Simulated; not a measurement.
# Run report: BSiH5SOF2, molecular dynamics (part 1 of 5)

- system: BSiH5SOF2
- method: UKS LDA/6-31G

It belongs to a series of runs on one base structure; here: dynamics from the highest image of the converged band. Figures and captions count atoms from 1; the log counts them from 0 in places.

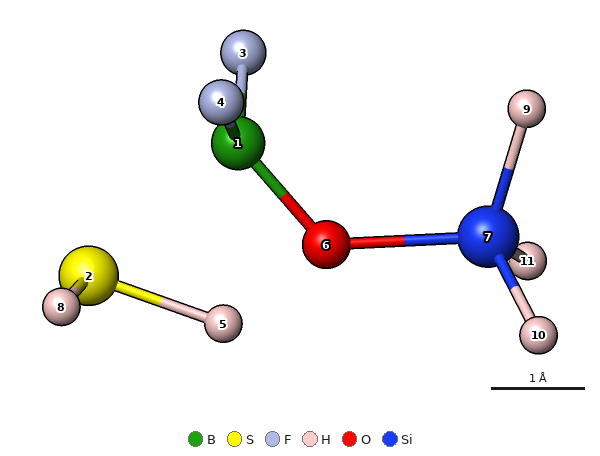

**Figure 1.** The starting structure (ball-and-stick view, seen at a tilt; atoms are numbered from 1 in the order of the input). Bond lengths as drawn: B–F 1.37 to 1.38 Å, B–O 1.46 Å, H–S 1.39 to 1.54 Å, H–Si 1.51 Å and O–Si 1.75 Å.

**Input**
```yaml
crystal:
  periodic: [false, false, false]
  atoms:
    - { symbol: B, position_ang: [-0.97599, -0.644657, -0.050893] }
    - { symbol: S, position_ang: [-0.229463, -2.165001, 1.366435] }
    - { symbol: F, position_ang: [-1.194861, -1.217493, -1.281349] }
    - { symbol: F, position_ang: [-2.059109, -0.020078, 0.525719] }
    - { symbol: H, position_ang: [0.695674, -0.981837, 1.007514] }
    - { symbol: O, position_ang: [0.305164, 0.045026, 0.09144] }
    - { symbol: Si, position_ang: [0.933163, 1.376513, -0.858654] }
    - { symbol: H, position_ang: [-0.773665, -1.58917, 2.510871] }
    - { symbol: H, position_ang: [-0.2076, 1.934975, -1.6774] }
    - { symbol: H, position_ang: [1.465765, 2.402517, 0.113281] }
    - { symbol: H, position_ang: [2.041123, 0.859306, -1.746966] }
magnetization:
  spin_polarized: true
basis:
  gaussian: { orbitals: "6-31G" }
hamiltonian:
  xc: lda
md:
  timestep: 0.5
  n_steps: 200
  ensemble: nve
  temperature: 300.0
  initial_velocities: maxwell_boltzmann
  seed: 7813
```

Hardware: 2 threads of AMD EPYC (Zen 3), 24 GiB of memory available, shared host.

Launched with:
```bash
dft run input.yaml --threads 2 --pin off --max-ram 3072MiB --backend cpu --events-out ev --progress --plain --runs-dir out
```

**What the program printed**
```
Engine: dft, x86_64-unknown-linux-gnu
Functional definition: SPW92
  exchange = slater_x
  correlation = pw_c
874 factors; integrals over basis functions are off by at most 1.6e-4 eV
mean field evaluation 1: about -26818.8260 eV, gradient 4.1e1 eV
mean field evaluation 2: about -26795.0651 eV, gradient 8.9e1 eV
mean field evaluation 4: about -26824.4009 eV, gradient 5.1e0 eV
mean field evaluation 8: about -26824.4913 eV, gradient 7.1e-2 eV
mean field evaluation 16: about -26824.4914 eV, gradient 3.2e-5 eV
mean field -26824.49135886 eV, -985.7818751447 hartree, gradient 3.2e-5 eV, S^2 0.000000; 0 other end points of the search recorded, 0 dependent functions left out
the calculation of the forces begins
reference -26824.49139428 eV, -985.7818764465 hartree; 33, 33 occupied and 39, 39 virtual orbitals, 874 factors
md step     0: t =     0.00 fs  T =   300.0 K  F+E_penalty+E_count = -26824.49135886 eV  E_kin = 0.349002 eV  conserved = -26824.14235686 eV  (27 SCF iters)
these checks for a lower state are left out or cut short: starts, cluster_reference, orbital_swaps, neighbouring_geometries, increment
874 factors; integrals over basis functions are off by at most 1.5e-4 eV
mean field -26824.48854724 eV, -985.7817718197 hartree, gradient 8.0e-6 eV, S^2 0.000000; 0 other end points of the search recorded, 0 dependent functions left out
the calculation of the forces begins
reference -26824.48858268 eV, -985.7817731221 hartree; 33, 33 occupied and 39, 39 virtual orbitals, 874 factors
md step     1: t =     0.50 fs  T =   297.6 K  F+E_penalty+E_count = -26824.48854724 eV  E_kin = 0.346214 eV  conserved = -26824.14233306 eV  (29 SCF iters)
[... from here on the SCF iterations and repeated set-up lines of each step are left out, up to the last step ...]
md step     2: t =     1.00 fs  T =   290.6 K  F+E_penalty+E_count = -26824.48035848 eV  E_kin = 0.338086 eV  conserved = -26824.14227289 eV  (29 SCF iters)
md step     3: t =     1.50 fs  T =   279.8 K  F+E_penalty+E_count = -26824.46773403 eV  E_kin = 0.325547 eV  conserved = -26824.14218692 eV  (29 SCF iters)
md step     4: t =     2.00 fs  T =   266.4 K  F+E_penalty+E_count = -26824.45203223 eV  E_kin = 0.309944 eV  conserved = -26824.14208805 eV  (29 SCF iters)
md step     5: t =     2.50 fs  T =   251.7 K  F+E_penalty+E_count = -26824.43482215 eV  E_kin = 0.292832 eV  conserved = -26824.14198985 eV  (29 SCF iters)
md step     6: t =     3.00 fs  T =   237.0 K  F+E_penalty+E_count = -26824.41766601 eV  E_kin = 0.275761 eV  conserved = -26824.14190480 eV  (28 SCF iters)
md step     7: t =     3.50 fs  T =   223.6 K  F+E_penalty+E_count = -26824.40192071 eV  E_kin = 0.260078 eV  conserved = -26824.14184251 eV  (28 SCF iters)
md step     8: t =     4.00 fs  T =   212.1 K  F+E_penalty+E_count = -26824.38858489 eV  E_kin = 0.246777 eV  conserved = -26824.14180809 eV  (29 SCF iters)
md step     9: t =     4.50 fs  T =   203.2 K  F+E_penalty+E_count = -26824.37821295 eV  E_kin = 0.236411 eV  conserved = -26824.14180233 eV  (29 SCF iters)
md step    10: t =     5.00 fs  T =   196.9 K  F+E_penalty+E_count = -26824.37090335 eV  E_kin = 0.229083 eV  conserved = -26824.14182068 eV  (29 SCF iters)
md step    11: t =     5.50 fs  T =   193.0 K  F+E_penalty+E_count = -26824.36636533 eV  E_kin = 0.224509 eV  conserved = -26824.14185603 eV  (29 SCF iters)
md step    12: t =     6.00 fs  T =   191.0 K  F+E_penalty+E_count = -26824.36404429 eV  E_kin = 0.222147 eV  conserved = -26824.14189723 eV  (29 SCF iters)
md step    13: t =     6.50 fs  T =   190.3 K  F+E_penalty+E_count = -26824.36329392 eV  E_kin = 0.221361 eV  conserved = -26824.14193248 eV  (29 SCF iters)
md step    14: t =     7.00 fs  T =   190.5 K  F+E_penalty+E_count = -26824.36356041 eV  E_kin = 0.221609 eV  conserved = -26824.14195109 eV  (29 SCF iters)
md step    15: t =     7.50 fs  T =   191.3 K  F+E_penalty+E_count = -26824.36454984 eV  E_kin = 0.222604 eV  conserved = -26824.14194619 eV  (29 SCF iters)
md step    16: t =     8.00 fs  T =   192.9 K  F+E_penalty+E_count = -26824.36634200 eV  E_kin = 0.224426 eV  conserved = -26824.14191563 eV  (29 SCF iters)
md step    17: t =     8.50 fs  T =   195.6 K  F+E_penalty+E_count = -26824.36942342 eV  E_kin = 0.227560 eV  conserved = -26824.14186368 eV  (28 SCF iters)
md step    18: t =     9.00 fs  T =   200.1 K  F+E_penalty+E_count = -26824.37461837 eV  E_kin = 0.232817 eV  conserved = -26824.14180105 eV  (27 SCF iters)
md step    19: t =     9.50 fs  T =   207.3 K  F+E_penalty+E_count = -26824.38291932 eV  E_kin = 0.241176 eV  conserved = -26824.14174356 eV  (29 SCF iters)
md step    20: t =    10.00 fs  T =   217.9 K  F+E_penalty+E_count = -26824.39524524 eV  E_kin = 0.253538 eV  conserved = -26824.14170748 eV  (29 SCF iters)
md step    21: t =    10.50 fs  T =   232.5 K  F+E_penalty+E_count = -26824.41218705 eV  E_kin = 0.270480 eV  conserved = -26824.14170689 eV  (29 SCF iters)
md step    22: t =    11.00 fs  T =   251.0 K  F+E_penalty+E_count = -26824.43380018 eV  E_kin = 0.292052 eV  conserved = -26824.14174805 eV  (28 SCF iters)
md step    23: t =    11.50 fs  T =   273.1 K  F+E_penalty+E_count = -26824.45950357 eV  E_kin = 0.317672 eV  conserved = -26824.14183139 eV  (28 SCF iters)
md step    24: t =    12.00 fs  T =   297.5 K  F+E_penalty+E_count = -26824.48808935 eV  E_kin = 0.346140 eV  conserved = -26824.14194943 eV  (28 SCF iters)
md step    25: t =    12.50 fs  T =   323.0 K  F+E_penalty+E_count = -26824.51783579 eV  E_kin = 0.375744 eV  conserved = -26824.14209165 eV  (28 SCF iters)
md step    26: t =    13.00 fs  T =   347.6 K  F+E_penalty+E_count = -26824.54667884 eV  E_kin = 0.404434 eV  conserved = -26824.14224516 eV  (28 SCF iters)
md step    27: t =    13.50 fs  T =   369.7 K  F+E_penalty+E_count = -26824.57242530 eV  E_kin = 0.430033 eV  conserved = -26824.14239238 eV  (28 SCF iters)
md step    28: t =    14.00 fs  T =   387.3 K  F+E_penalty+E_count = -26824.59302383 eV  E_kin = 0.450514 eV  conserved = -26824.14251000 eV  (28 SCF iters)
md step    29: t =    14.50 fs  T =   399.2 K  F+E_penalty+E_count = -26824.60691635 eV  E_kin = 0.464347 eV  conserved = -26824.14256917 eV  (28 SCF iters)
md step    30: t =    15.00 fs  T =   404.8 K  F+E_penalty+E_count = -26824.61345378 eV  E_kin = 0.470910 eV  conserved = -26824.14254421 eV  (28 SCF iters)
md step    31: t =    15.50 fs  T =   404.7 K  F+E_penalty+E_count = -26824.61324133 eV  E_kin = 0.470811 eV  conserved = -26824.14243054 eV  (28 SCF iters)
md step    32: t =    16.00 fs  T =   400.5 K  F+E_penalty+E_count = -26824.60816022 eV  E_kin = 0.465899 eV  conserved = -26824.14226166 eV  (28 SCF iters)
md step    33: t =    16.50 fs  T =   394.3 K  F+E_penalty+E_count = -26824.60084326 eV  E_kin = 0.458738 eV  conserved = -26824.14210502 eV  (29 SCF iters)
md step    34: t =    17.00 fs  T =   388.2 K  F+E_penalty+E_count = -26824.59368277 eV  E_kin = 0.451654 eV  conserved = -26824.14202880 eV  (28 SCF iters)
md step    35: t =    17.50 fs  T =   383.2 K  F+E_penalty+E_count = -26824.58786194 eV  E_kin = 0.445807 eV  conserved = -26824.14205513 eV  (29 SCF iters)
md step    36: t =    18.00 fs  T =   379.0 K  F+E_penalty+E_count = -26824.58303942 eV  E_kin = 0.440892 eV  conserved = -26824.14214770 eV  (29 SCF iters)
md step    37: t =    18.50 fs  T =   374.5 K  F+E_penalty+E_count = -26824.57788871 eV  E_kin = 0.435651 eV  conserved = -26824.14223820 eV  (29 SCF iters)
md step    38: t =    19.00 fs  T =   368.6 K  F+E_penalty+E_count = -26824.57109854 eV  E_kin = 0.428825 eV  conserved = -26824.14227340 eV  (28 SCF iters)
md step    39: t =    19.50 fs  T =   361.0 K  F+E_penalty+E_count = -26824.56217728 eV  E_kin = 0.419938 eV  conserved = -26824.14223935 eV  (29 SCF iters)
md step    40: t =    20.00 fs  T =   352.0 K  F+E_penalty+E_count = -26824.55168363 eV  E_kin = 0.409528 eV  conserved = -26824.14215602 eV  (29 SCF iters)
md step    41: t =    20.50 fs  T =   342.9 K  F+E_penalty+E_count = -26824.54093699 eV  E_kin = 0.398878 eV  conserved = -26824.14205873 eV  (29 SCF iters)
md step    42: t =    21.00 fs  T =   334.8 K  F+E_penalty+E_count = -26824.53148684 eV  E_kin = 0.389508 eV  conserved = -26824.14197925 eV  (29 SCF iters)
md step    43: t =    21.50 fs  T =   328.9 K  F+E_penalty+E_count = -26824.52460756 eV  E_kin = 0.382668 eV  conserved = -26824.14193949 eV  (29 SCF iters)
md step    44: t =    22.00 fs  T =   325.8 K  F+E_penalty+E_count = -26824.52094049 eV  E_kin = 0.378989 eV  conserved = -26824.14195113 eV  (29 SCF iters)
md step    45: t =    22.50 fs  T =   325.2 K  F+E_penalty+E_count = -26824.52030705 eV  E_kin = 0.378292 eV  conserved = -26824.14201521 eV  (29 SCF iters)
md step    46: t =    23.00 fs  T =   326.3 K  F+E_penalty+E_count = -26824.52169955 eV  E_kin = 0.379579 eV  conserved = -26824.14212027 eV  (29 SCF iters)
md step    47: t =    23.50 fs  T =   327.7 K  F+E_penalty+E_count = -26824.52348587 eV  E_kin = 0.381248 eV  conserved = -26824.14223815 eV  (29 SCF iters)
md step    48: t =    24.00 fs  T =   328.0 K  F+E_penalty+E_count = -26824.52388310 eV  E_kin = 0.381560 eV  conserved = -26824.14232293 eV  (29 SCF iters)
md step    49: t =    24.50 fs  T =   326.1 K  F+E_penalty+E_count = -26824.52168104 eV  E_kin = 0.379356 eV  conserved = -26824.14232454 eV  (29 SCF iters)
md step    50: t =    25.00 fs  T =   322.1 K  F+E_penalty+E_count = -26824.51698459 eV  E_kin = 0.374765 eV  conserved = -26824.14221935 eV  (29 SCF iters)
md step    51: t =    25.50 fs  T =   317.6 K  F+E_penalty+E_count = -26824.51150767 eV  E_kin = 0.369463 eV  conserved = -26824.14204473 eV  (29 SCF iters)
md step    52: t =    26.00 fs  T =   314.7 K  F+E_penalty+E_count = -26824.50795280 eV  E_kin = 0.366055 eV  conserved = -26824.14189823 eV  (29 SCF iters)
md step    53: t =    26.50 fs  T =   315.2 K  F+E_penalty+E_count = -26824.50853028 eV  E_kin = 0.366650 eV  conserved = -26824.14188073 eV  (29 SCF iters)
md step    54: t =    27.00 fs  T =   319.3 K  F+E_penalty+E_count = -26824.51346469 eV  E_kin = 0.371444 eV  conserved = -26824.14202047 eV  (29 SCF iters)
md step    55: t =    27.50 fs  T =   325.2 K  F+E_penalty+E_count = -26824.52060416 eV  E_kin = 0.378360 eV  conserved = -26824.14224388 eV  (29 SCF iters)
md step    56: t =    28.00 fs  T =   330.2 K  F+E_penalty+E_count = -26824.52651258 eV  E_kin = 0.384082 eV  conserved = -26824.14243057 eV  (29 SCF iters)
md step    57: t =    28.50 fs  T =   331.6 K  F+E_penalty+E_count = -26824.52826932 eV  E_kin = 0.385774 eV  conserved = -26824.14249501 eV  (29 SCF iters)
md step    58: t =    29.00 fs  T =   328.7 K  F+E_penalty+E_count = -26824.52479874 eV  E_kin = 0.382376 eV  conserved = -26824.14242285 eV  (27 SCF iters)
md step    59: t =    29.50 fs  T =   322.2 K  F+E_penalty+E_count = -26824.51713363 eV  E_kin = 0.374875 eV  conserved = -26824.14225828 eV  (29 SCF iters)
md step    60: t =    30.00 fs  T =   314.4 K  F+E_penalty+E_count = -26824.50778683 eV  E_kin = 0.365722 eV  conserved = -26824.14206449 eV  (29 SCF iters)
md step    61: t =    30.50 fs  T =   307.6 K  F+E_penalty+E_count = -26824.49978088 eV  E_kin = 0.357884 eV  conserved = -26824.14189658 eV  (29 SCF iters)
md step    62: t =    31.00 fs  T =   304.3 K  F+E_penalty+E_count = -26824.49577249 eV  E_kin = 0.353983 eV  conserved = -26824.14178960 eV  (24 SCF iters)
md step    63: t =    31.50 fs  T =   305.8 K  F+E_penalty+E_count = -26824.49746969 eV  E_kin = 0.355710 eV  conserved = -26824.14175975 eV  (24 SCF iters)
md step    64: t =    32.00 fs  T =   312.5 K  F+E_penalty+E_count = -26824.50535229 eV  E_kin = 0.363544 eV  conserved = -26824.14180825 eV  (23 SCF iters)
md step    65: t =    32.50 fs  T =   323.8 K  F+E_penalty+E_count = -26824.51864883 eV  E_kin = 0.376726 eV  conserved = -26824.14192316 eV  (23 SCF iters)
md step    66: t =    33.00 fs  T =   338.2 K  F+E_penalty+E_count = -26824.53554071 eV  E_kin = 0.393462 eV  conserved = -26824.14207835 eV  (24 SCF iters)
md step    67: t =    33.50 fs  T =   353.6 K  F+E_penalty+E_count = -26824.55360015 eV  E_kin = 0.411367 eV  conserved = -26824.14223306 eV  (29 SCF iters)
md step    68: t =    34.00 fs  T =   368.0 K  F+E_penalty+E_count = -26824.57046149 eV  E_kin = 0.428127 eV  conserved = -26824.14233470 eV  (29 SCF iters)
md step    69: t =    34.50 fs  T =   380.2 K  F+E_penalty+E_count = -26824.58464491 eV  E_kin = 0.442309 eV  conserved = -26824.14233548 eV  (29 SCF iters)
md step    70: t =    35.00 fs  T =   390.3 K  F+E_penalty+E_count = -26824.59627063 eV  E_kin = 0.454051 eV  conserved = -26824.14222013 eV  (29 SCF iters)
md step    71: t =    35.50 fs  T =   399.9 K  F+E_penalty+E_count = -26824.60724136 eV  E_kin = 0.465209 eV  conserved = -26824.14203200 eV  (29 SCF iters)
md step    72: t =    36.00 fs  T =   411.5 K  F+E_penalty+E_count = -26824.62052957 eV  E_kin = 0.478660 eV  conserved = -26824.14186908 eV  (29 SCF iters)
md step    73: t =    36.50 fs  T =   427.1 K  F+E_penalty+E_count = -26824.63866595 eV  E_kin = 0.496832 eV  conserved = -26824.14183414 eV  (29 SCF iters)
md step    74: t =    37.00 fs  T =   447.2 K  F+E_penalty+E_count = -26824.66218430 eV  E_kin = 0.520215 eV  conserved = -26824.14196882 eV  (29 SCF iters)
md step    75: t =    37.50 fs  T =   470.0 K  F+E_penalty+E_count = -26824.68900773 eV  E_kin = 0.546786 eV  conserved = -26824.14222188 eV  (29 SCF iters)
md step    76: t =    38.00 fs  T =   492.3 K  F+E_penalty+E_count = -26824.71520188 eV  E_kin = 0.572713 eV  conserved = -26824.14248868 eV  (29 SCF iters)
md step    77: t =    38.50 fs  T =   510.5 K  F+E_penalty+E_count = -26824.73655889 eV  E_kin = 0.593883 eV  conserved = -26824.14267558 eV  (29 SCF iters)
md step    78: t =    39.00 fs  T =   522.0 K  F+E_penalty+E_count = -26824.75005598 eV  E_kin = 0.607315 eV  conserved = -26824.14274050 eV  (27 SCF iters)
md step    79: t =    39.50 fs  T =   526.0 K  F+E_penalty+E_count = -26824.75455844 eV  E_kin = 0.611866 eV  conserved = -26824.14269195 eV  (29 SCF iters)
md step    80: t =    40.00 fs  T =   522.8 K  F+E_penalty+E_count = -26824.75073857 eV  E_kin = 0.608173 eV  conserved = -26824.14256599 eV  (29 SCF iters)
md step    81: t =    40.50 fs  T =   514.1 K  F+E_penalty+E_count = -26824.74053174 eV  E_kin = 0.598126 eV  conserved = -26824.14240564 eV  (29 SCF iters)
md step    82: t =    41.00 fs  T =   502.2 K  F+E_penalty+E_count = -26824.72645745 eV  E_kin = 0.584209 eV  conserved = -26824.14224881 eV  (30 SCF iters)
md step    83: t =    41.50 fs  T =   489.0 K  F+E_penalty+E_count = -26824.71100085 eV  E_kin = 0.568876 eV  conserved = -26824.14212531 eV  (29 SCF iters)
md step    84: t =    42.00 fs  T =   476.3 K  F+E_penalty+E_count = -26824.69612186 eV  E_kin = 0.554066 eV  conserved = -26824.14205559 eV  (29 SCF iters)
md step    85: t =    42.50 fs  T =   464.9 K  F+E_penalty+E_count = -26824.68291505 eV  E_kin = 0.540865 eV  conserved = -26824.14205033 eV  (29 SCF iters)
md step    86: t =    43.00 fs  T =   455.0 K  F+E_penalty+E_count = -26824.67144432 eV  E_kin = 0.529337 eV  conserved = -26824.14210773 eV  (30 SCF iters)
md step    87: t =    43.50 fs  T =   445.8 K  F+E_penalty+E_count = -26824.66080551 eV  E_kin = 0.518599 eV  conserved = -26824.14220647 eV  (29 SCF iters)
md step    88: t =    44.00 fs  T =   436.0 K  F+E_penalty+E_count = -26824.64949274 eV  E_kin = 0.507190 eV  conserved = -26824.14230300 eV  (29 SCF iters)
md step    89: t =    44.50 fs  T =   424.4 K  F+E_penalty+E_count = -26824.63609199 eV  E_kin = 0.493752 eV  conserved = -26824.14233978 eV  (29 SCF iters)
md step    90: t =    45.00 fs  T =   410.8 K  F+E_penalty+E_count = -26824.62016451 eV  E_kin = 0.477895 eV  conserved = -26824.14226943 eV  (30 SCF iters)
md step    91: t =    45.50 fs  T =   396.1 K  F+E_penalty+E_count = -26824.60293278 eV  E_kin = 0.460841 eV  conserved = -26824.14209203 eV  (29 SCF iters)
md step    92: t =    46.00 fs  T =   382.8 K  F+E_penalty+E_count = -26824.58721163 eV  E_kin = 0.445330 eV  conserved = -26824.14188127 eV  (30 SCF iters)
md step    93: t =    46.50 fs  T =   373.5 K  F+E_penalty+E_count = -26824.57625364 eV  E_kin = 0.434496 eV  conserved = -26824.14175768 eV  (29 SCF iters)
md step    94: t =    47.00 fs  T =   369.7 K  F+E_penalty+E_count = -26824.57194164 eV  E_kin = 0.430133 eV  conserved = -26824.14180826 eV  (30 SCF iters)
md step    95: t =    47.50 fs  T =   370.9 K  F+E_penalty+E_count = -26824.57350745 eV  E_kin = 0.431492 eV  conserved = -26824.14201566 eV  (30 SCF iters)
md step    96: t =    48.00 fs  T =   374.4 K  F+E_penalty+E_count = -26824.57779699 eV  E_kin = 0.435531 eV  conserved = -26824.14226608 eV  (30 SCF iters)
md step    97: t =    48.50 fs  T =   377.0 K  F+E_penalty+E_count = -26824.58095407 eV  E_kin = 0.438521 eV  conserved = -26824.14243278 eV  (28 SCF iters)
md step    98: t =    49.00 fs  T =   376.4 K  F+E_penalty+E_count = -26824.58033704 eV  E_kin = 0.437884 eV  conserved = -26824.14245275 eV  (30 SCF iters)
md step    99: t =    49.50 fs  T =   372.4 K  F+E_penalty+E_count = -26824.57552445 eV  E_kin = 0.433181 eV  conserved = -26824.14234333 eV  (29 SCF iters)
md step   100: t =    50.00 fs  T =   366.1 K  F+E_penalty+E_count = -26824.56810617 eV  E_kin = 0.425935 eV  conserved = -26824.14217142 eV  (29 SCF iters)
md step   101: t =    50.50 fs  T =   359.9 K  F+E_penalty+E_count = -26824.56068687 eV  E_kin = 0.418674 eV  conserved = -26824.14201266 eV  (29 SCF iters)
md step   102: t =    51.00 fs  T =   355.7 K  F+E_penalty+E_count = -26824.55571791 eV  E_kin = 0.413794 eV  conserved = -26824.14192365 eV  (30 SCF iters)
md step   103: t =    51.50 fs  T =   354.7 K  F+E_penalty+E_count = -26824.55459123 eV  E_kin = 0.412660 eV  conserved = -26824.14193140 eV  (29 SCF iters)
md step   104: t =    52.00 fs  T =   356.9 K  F+E_penalty+E_count = -26824.55717774 eV  E_kin = 0.415141 eV  conserved = -26824.14203624 eV  (29 SCF iters)
md step   105: t =    52.50 fs  T =   360.7 K  F+E_penalty+E_count = -26824.56181456 eV  E_kin = 0.419601 eV  conserved = -26824.14221398 eV  (29 SCF iters)
md step   106: t =    53.00 fs  T =   363.8 K  F+E_penalty+E_count = -26824.56569152 eV  E_kin = 0.423271 eV  conserved = -26824.14242054 eV  (29 SCF iters)
md step   107: t =    53.50 fs  T =   363.6 K  F+E_penalty+E_count = -26824.56556480 eV  E_kin = 0.422968 eV  conserved = -26824.14259655 eV  (29 SCF iters)
md step   108: t =    54.00 fs  T =   357.6 K  F+E_penalty+E_count = -26824.55871205 eV  E_kin = 0.416036 eV  conserved = -26824.14267631 eV  (29 SCF iters)
md step   109: t =    54.50 fs  T =   345.0 K  F+E_penalty+E_count = -26824.54396237 eV  E_kin = 0.401354 eV  conserved = -26824.14260853 eV  (28 SCF iters)
md step   110: t =    55.00 fs  T =   326.7 K  F+E_penalty+E_count = -26824.52246599 eV  E_kin = 0.380078 eV  conserved = -26824.14238768 eV  (29 SCF iters)
md step   111: t =    55.50 fs  T =   305.7 K  F+E_penalty+E_count = -26824.49772550 eV  E_kin = 0.355647 eV  conserved = -26824.14207847 eV  (29 SCF iters)
```

Run time: the LDA/6-31G dynamics run behind this (11 atoms in its input) took 5.1 min of wall time on 2 threads of AMD EPYC 7B13 (Zen 3). The machine was shared, and the program was a development build.
